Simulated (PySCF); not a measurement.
## Electronic structure of C₂H₅F₃OSi (SMILES OCC(F)(F)[SiH2]F) in real space

Input file:

```
{"job": {"kind": "uv", "xc": "CAM-B3LYP", "basis": "def2-SVPD", "nstates": 8, "ntriplets": 3}, "charge": 0, "multiplicity": 1}
O     -0.896083     1.115643     0.943626
C     -1.241233    -0.156846     0.449382
C      0.079731    -0.906587     0.377380
F      0.261345    -1.656785     1.508360
F      0.043452    -1.831310    -0.632135
Si     1.522642     0.367149     0.156744
F      1.078443     1.296234    -1.077195
H     -1.613079     1.741096     0.798026
H     -1.952801    -0.665573     1.112126
H     -1.656860    -0.101447    -0.562788
H      2.669661    -0.382442    -0.328849
H      1.705980     1.180181     1.335702
```

Run with:

```sh
OMP_NUM_THREADS=1 python probes_run.py task.json out
```

Geometry: GFN2-xTB.

Method: PySCF 2.14.0, CAM-B3LYP/def2-SVPD, SCF density, gas phase.

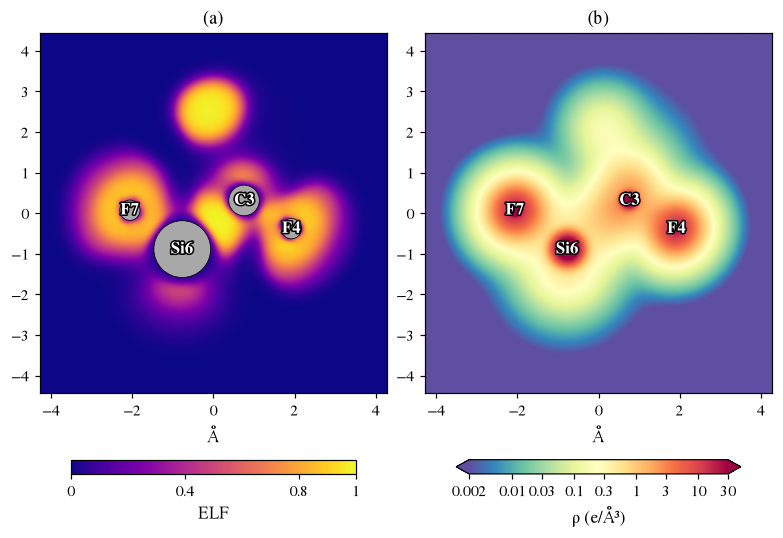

Figure 1. (a) electron localisation function; (b) total electron density on the plane of atoms C3, Si6 and F7. Grey discs cover the atomic cores in the ELF map.

What does the map show?

Answer. The plane passes through C, F and Si nuclei.
C–F (1.37 Å): ρ is about 2.2 e/Å³ halfway, with its minimum of 1.7 e/Å³ about 0.5 Å from C; the ELF peaks at about 0.85 between the atoms: a shared but strongly polarised pair.
Si–F (1.61 Å): ρ is about 1 e/Å³ halfway; the ELF peaks at about 0.85 in the valence shell of F, 0.6 Å from its nucleus, and is about 0.50 at the midpoint.
C–Si (1.94 Å): ρ is about 0.96 e/Å³ halfway; the ELF peaks at about 1 between the atoms; a covalent bond.
The ELF also peaks beside F4 and F7, away from the bonds: lone-pair regions.

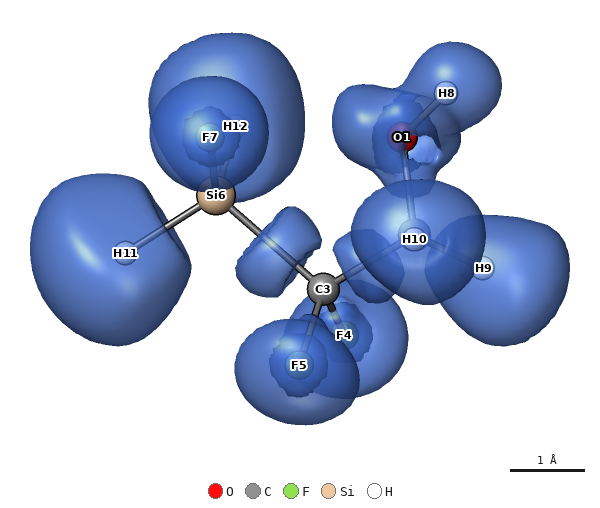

Figure 2. Isosurface of the ELF at 0.75 (blue), seen at a tilt. Only the valence region is drawn (cores and ρ < 0.01 e/Å³ removed).

Where are the electrons localised?

Answer. The surface consists of one region between bonded C–C atoms (shared pairs), one region between bonded C–Si atoms (shared pairs), four regions around hydrogen nuclei, two regions on F in which the atom's valence shell and bonds are merged, one region wrapped around F (its lone pairs, merged into a ring or cap) and one joined region spread over several atoms (H, O), in which their bonds and any lone pairs are merged. Profiles from the grid: C–O (1.41 Å): the ELF peaks at about 0.90 between the atoms: a shared but strongly polarised pair.

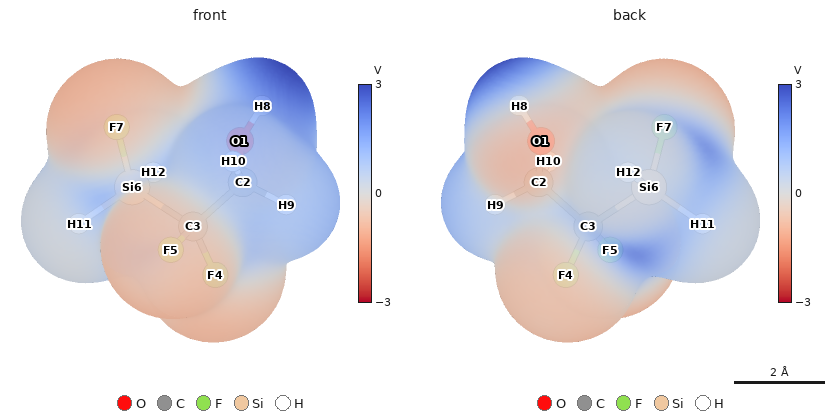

Figure 3. The electrostatic potential painted on the density surface at 0.002 e/bohr³, seen from the front and from behind; the colour scale runs from red (negative) to blue (positive).

Where is the surface potential most negative and most positive?

Answer. The most negative region (about −1.0 V) lies over F7, the most positive (about +2.9 V) over H8.

Time and hardware: the TDDFT CAM-B3LYP/def2-SVPD run behind this (12 atoms in its input) took 80 s of wall time on one thread of Arm Neoverse N1, with a peak memory of 0.86 GiB. The host was shared with other jobs.
